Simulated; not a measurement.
SnPH$_{7}$: several calculations on one system

## 1. Relaxation

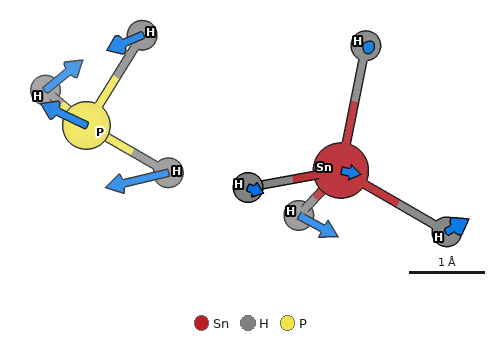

This is a relaxation of SnPH7. The starting structure is drawn; blue arrows show the displacements, at their true length. The two geometries are superimposed by the best rigid fit.

A ball-and-stick model, seen at a tilt.

The run was meant to prepare an end point of a later path (reaction) calculation, from a guessed geometry; whether the relaxed structure still is that end point isn't judged here.

Level of theory: RKS PBE/def2-SVP. Set-up: no spin polarisation; force threshold 0.03 eV/Å; at most 50 steps.

### What did the optimiser do to the structure, and how much energy did it gain?

Over 21 accepted moves (24 points after the start) the energy falls by 0.184 eV. The largest force component goes from 0.5 to 0.0065 eV/Å. The line search rejected the trial steps at points 8, 10, 16 of the run, counted from 0. The forces were under the threshold at step 5 (counted from 0), but the run went on from there. The atom that moves furthest after the best rigid fit is an H atom (0.92 Å). By element the largest moves are H 0.92 Å, P 0.78 Å, Sn 0.29 Å. Near-neighbour distances that change, for instance: H–P 1.430 → 1.442 Å, H–Sn 1.736 → 1.725 Å. The run took 27 s on 2 threads of Arm Neoverse V1 (shared host), peak memory 0.12 GiB.

## 2. Relaxation

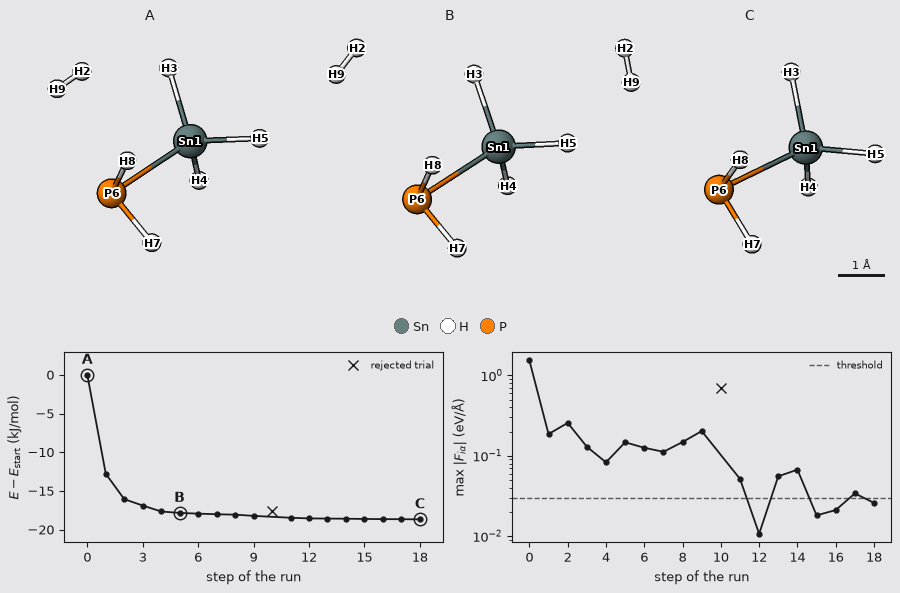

Frames of a relaxation of SnPH$_{7}$, marked on the history of the run. Style: ball-and-stick. Shown at a tilt.

The run was meant to prepare an end point of a later path (reaction) calculation, from a guessed geometry; whether the relaxed structure still is that end point isn't judged here.

Level of theory: RKS PBE/def2-SVP. Settings: no spin polarisation; force threshold 0.03 eV/Å; at most 50 steps.

### Describe the path.

The largest move after the best rigid fit is that of H2, 1.40 Å. By element the largest moves are H 1.40 Å, Sn 0.38 Å, P 0.18 Å. Some distances before and after: Sn1–P6 2.481 → 2.550 Å, H2–H9 0.720 → 0.770 Å. Bond angles that change, for instance: H3–Sn1–P6 111.2° → 108.3°. Over 17 accepted moves (18 points after the start) the energy falls by 18.7 kJ/mol. The largest force component goes from 1.5 to 0.026 eV/Å. The line search rejected the trial step at point 10 of the run, counted from 0. The forces were under the threshold at step 12 (counted from 0), but the run went on from there. Cost: 21 s on 2 threads of Arm Neoverse V1 (shared host), peak memory 0.12 GiB. From step 0 to 5: H2 moves most (0.77 Å), energy −17.8 kJ/mol. From step 5 to 18: H2 moves most (0.71 Å), energy −0.83 kJ/mol.

```
step  E − E(0), kJ/mol  largest force component, eV/Å      note
   0              0.00                         1.5352          
   1            -12.78                         0.1859          
   2            -16.06                         0.2562          
   3            -16.89                         0.1295          
   4            -17.65                         0.0827          
   5            -17.84                         0.1469          
   6            -17.93                         0.1256          
   7            -18.01                         0.1118          
   8            -18.06                         0.1480          
   9            -18.22                         0.2027          
  10            -17.65                         0.6882  rejected
  11            -18.46                         0.0515          
  12            -18.55                         0.0107          
  13            -18.57                         0.0555          
  14            -18.59                         0.0670          
  15            -18.62                         0.0181          
  16            -18.64                         0.0211          
  17            -18.65                         0.0339          
  18            -18.67                         0.0259
```

Limits of the set-up: the start holds two separate molecules, 2.2 Å apart at their closest, whose relative position is a soft coordinate and is computed without a dispersion correction.

## 3. Path

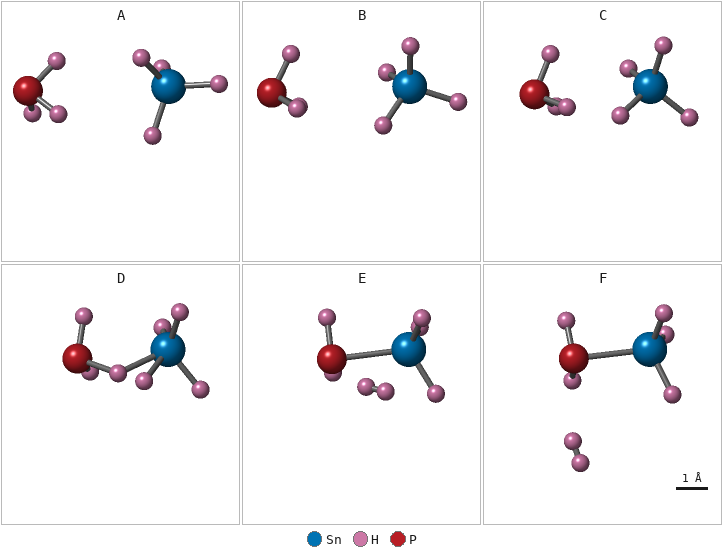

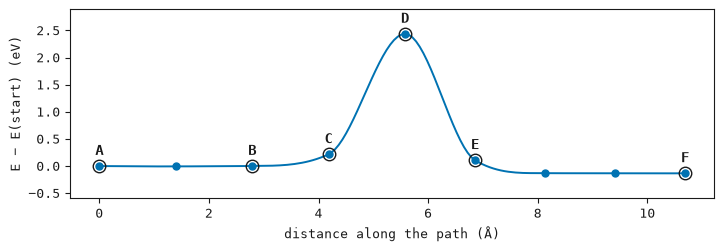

A nudged-elastic-band calculation for SnPH$_{7}$, made up at the start of SnH$_{4}$ and PH3. Images are numbered from 0 (start) to 8 (end). Frames A to F are images 0, 2, 3, 4, 5, 8. The picture is a ball-and-stick view, seen at a tilt.

Computed with an electronic-structure code, RKS PBE/def2-SVP. Run with 7 movable images; climbing image; force threshold 0.05 eV/Å; iteration limit 60; starting path through a guess of the saddle point.

### What happens along the path, and what is the barrier?

The energy climbs by 2.44 eV to image 4 and then falls by 2.57 eV, so the end point sits at −0.13 eV. Breaking: H–P (1.44 → 3.08 Å), H–Sn (1.72 → 4.70 Å). Forming: H–H (3.24 → 0.77 Å), P–Sn (4.69 → 2.55 Å). The band is converged. At the top, the vibrational analysis gives one imaginary mode (1714i cm⁻¹), as a transition state must have.

Limits of the set-up: the start holds two separate molecules, 3.2 Å apart at their closest, whose relative position is a soft coordinate and is computed without a dispersion correction.

The run took 3.1 min on 2 threads of Arm Neoverse V1, with other jobs on the host, peak memory 0.12 GiB.
